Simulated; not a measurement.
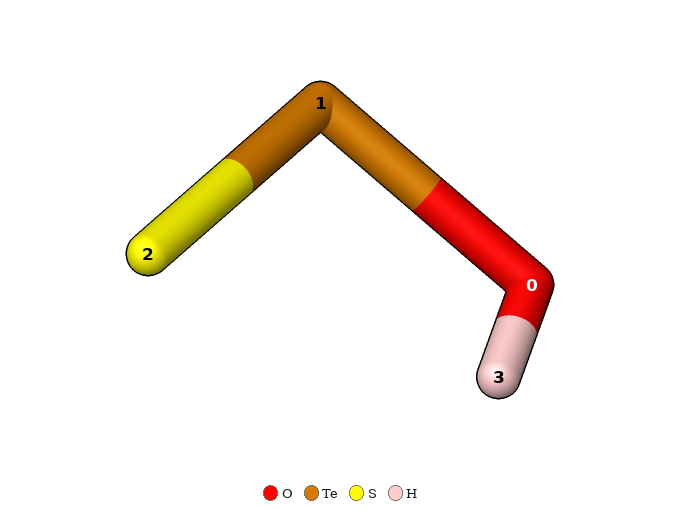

The structure as it stands in the input. Atoms are numbered from 0, in the order of the input.

Input:

```yaml
crystal:
  periodic: [false, false, false]
  atoms:
    - {symbol: O, position_ang: [-0.860610, 0.846880, -0.645890]}
    - {symbol: Te, position_ang: [0.425360, 0.666350, 1.015530]}
    - {symbol: S, position_ang: [1.197780, -1.509270, 0.696020]}
    - {symbol: H, position_ang: [-0.762530, -0.003960, -1.065660]}
basis:
  gaussian: {orbitals: def2-TZVPD}
total_charge: -1
hamiltonian: {xc: pbe0, dispersion: d4}
relax: {f_tol: 0.005, max_steps: 200}
```

Command:

```sh
dft run in.yaml --threads 2 --pin off --events-out ev --progress --plain --max-ram 4352MiB
```

Output (its end):

```
mean field -20189.63971966 eV, -741.9555746681 hartree, gradient 9.9e-6 eV, S^2 0.000000; 1 other end points of the search recorded, 0 dependent functions left out
the calculation of the forces begins
reference -20189.63975901 eV, -741.9555761141 hartree; 25, 25 occupied and 129, 129 virtual orbitals, 1027 factors
Total energy: -20189.73623566 eV, -741.9591215659 hartree
Atom 0 at    -0.835568     0.833203    -0.617777 Å, force    -0.000235     0.001287     0.001183 eV/Å
Atom 1 at     0.399743     0.682872     0.989568 Å, force    -0.000128     0.000266    -0.000334 eV/Å
Atom 2 at     1.147703    -1.478899     0.646686 Å, force     0.000304    -0.000469     0.000361 eV/Å
Atom 3 at    -0.711878    -0.037177    -1.018478 Å, force     0.000060    -0.001084    -0.001210 eV/Å
Dipole moment:    -0.135530     0.610292     0.197157 e Å
```

Run time: the PBE0-D4/def2-TZVPD relaxation behind this (4 atoms in its input) took 24 s of wall time on 2 threads of Arm Neoverse V1. The host was shared with other jobs. The program was a development build.
